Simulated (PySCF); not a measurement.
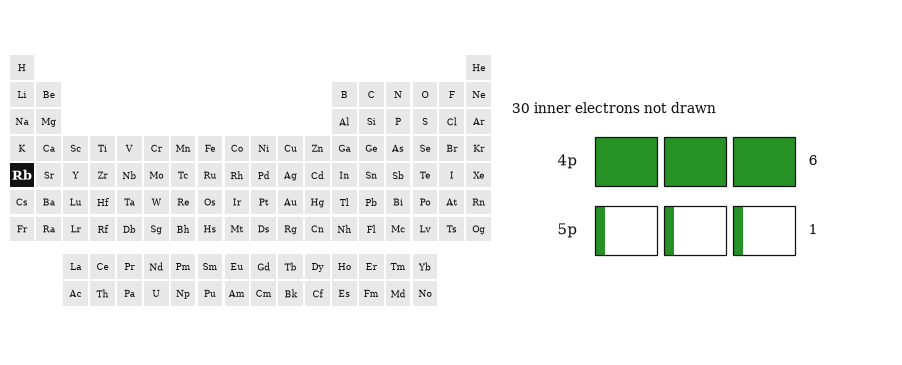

Left, the place of rubidium in the periodic table; right, the outer shells of the nominal configuration: a box for each of the 2l + 1 orbitals, shaded by the share of the shell that is filled, with the electron count at the right.

# Atomic calculation for Rb

Rb, configuration 1s2 2s2 2p6 3s2 3p6 3d10 4s2 4p6 5p1, multiplicity 2. Computed at this level: unrestricted MN15, x2c-TZVPPall plus 1 even-tempered diffuse shell per l, spin-free X2C-1e, Gaussian nucleus (PySCF).

The input:
```python
from pyscf import gto, scf, dft, mp, cc
import basis_set_exchange as bse
mol = gto.M(atom="Rb 0 0 0", charge=0, spin=1, symmetry="D2h",
            basis=gto.basis.parse(bse.get_basis("x2c-TZVPPall", elements=["Rb"], fmt="nwchem", augment_diffuse=1)),
            nucmod="G")
mf = dft.UKS(mol, xc="MN15").sfx2c1e()
mf.irrep_nelec = {'Ag': (6, 6), 'B1g': (1, 1), 'B2g': (1, 1), 'B3g': (1, 1), 'B1u': (3, 3), 'B2u': (4, 3), 'B3u': (3, 3)}
mf.kernel()
```

The script is an equivalent of what the driver set up; the driver started from orbitals of its own, so the log can be shorter than this script's would be, and it computed the properties (radii, ⟨L²⟩, response) afterwards. It held the occupations shell by shell, which the script's counts by irreducible representation don't always enforce.

Log (extracts):
```
damping factor = 0
level_shift factor = 0
DIIS = <class 'pyscf.scf.diis.CDIIS'>
diis_start_cycle = 1
diis_space = 10
diis_damp = 0
SCF conv_tol = 1e-09
SCF conv_tol_grad = None
number electrons alpha = 19  beta = 18
XC functionals = MN15
    H. S. Yu, X. He, S. L. Li, and D. G. Truhlar.,  Chem. Sci. 7, 5032-5051 (2016)
    H. S. Yu, X. He, S. L. Li, and D. G. Truhlar.,  Chem. Sci. 7, 5032-5051 (2016)
cycle= 1 E= -2982.74030885288  delta_E= -0.0237  |g|= 0.179  |ddm|= 0.522
cycle= 2 E= -2982.70855629291  delta_E= 0.0318  |g|= 0.119  |ddm|= 1.56
cycle= 3 E= -2982.71734737022  delta_E= -0.00879  |g|= 0.0695  |ddm|=  1.9
cycle= 4 E= -2982.72962448425  delta_E= -0.0123  |g|= 0.0501  |ddm|= 0.364
cycle= 5 E= -2982.74544326115  delta_E= -0.0158  |g|= 0.0279  |ddm|= 0.545
cycle= 6 E= -2982.7455620084  delta_E= -0.000119  |g|= 0.0346  |ddm|= 0.292
cycle= 7 E= -2982.74855920078  delta_E= -0.003  |g|= 0.034  |ddm|= 0.203
cycle= 8 E= -2982.75148600151  delta_E= -0.00293  |g|= 0.0334  |ddm|= 0.264
cycle= 9 E= -2982.75130031433  delta_E= 0.000186  |g|= 0.0337  |ddm|= 0.0161
cycle= 10 E= -2982.75494607732  delta_E= -0.00365  |g|= 0.0241  |ddm|= 0.175
cycle= 11 E= -2982.756711394  delta_E= -0.00177  |g|= 0.0166  |ddm|= 0.303
cycle= 12 E= -2982.75705562334  delta_E= -0.000344  |g|= 0.0103  |ddm|= 0.241
cycle= 13 E= -2982.75744510868  delta_E= -0.000389  |g|= 0.00828  |ddm|= 0.0804
cycle= 14 E= -2982.75758885699  delta_E= -0.000144  |g|= 0.00305  |ddm|= 0.107
cycle= 15 E= -2982.75762769127  delta_E= -3.88e-05  |g|= 0.000471  |ddm|= 0.0353
cycle= 16 E= -2982.75762921991  delta_E= -1.53e-06  |g|= 9.9e-05  |ddm|= 0.00762
cycle= 17 E= -2982.75762925597  delta_E= -3.61e-08  |g|= 1.79e-05  |ddm|= 0.000959
cycle= 18 E= -2982.75762925671  delta_E= -7.4e-10  |g|= 1.17e-05  |ddm|= 0.000142
converged SCF energy = -2982.75762925671  <S^2> = 0.75030361  2S+1 = 2.0003036
```

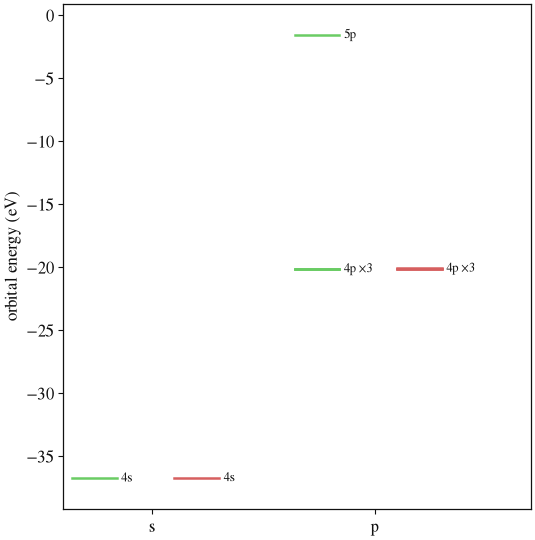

Orbital energies of the mean field, from the top down to −36.8 eV, by angular momentum, α spin at the left of each column and β at the right; ×n counts the orbitals under one label. Empty levels that the record names by l alone aren't drawn. The highest filled orbital is 5p α at −1.56 eV, the lowest empty one s α at −1.81 eV.

Summary:

| quantity | value |
| --- | --- |
| outcome | converged |
| total energy | −2982.7576 hartree |
| ⟨S²⟩ | 0.750 |
| ⟨L²⟩ | 2.07 |
| SCF iterations | 18 |
| hardware | 1 CPU thread, shared host |
| CPU time | 19 s (integrals apart) |

Notes:

The driver held the occupations shell by shell, and empty s levels lie below the filled 5p. This is not the ground configuration of the species.
